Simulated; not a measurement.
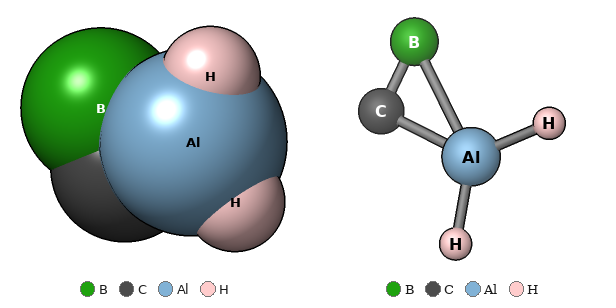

Simulated data, not a measurement (program: the program).

The same structure drawn twice, from different directions.

What does the picture show?

It has 5 atoms: 1 carbon, 2 hydrogen, 1 aluminium and 1 boron (CH₂AlB). The point group is Cs. All atoms lie on one plane.

The PBE0-D4/def2-TZVP relaxation behind this (5 atoms in its input) took 26 s (wall time) on 2 threads of Arm Neoverse V1. The host was shared, and the program was a development build.
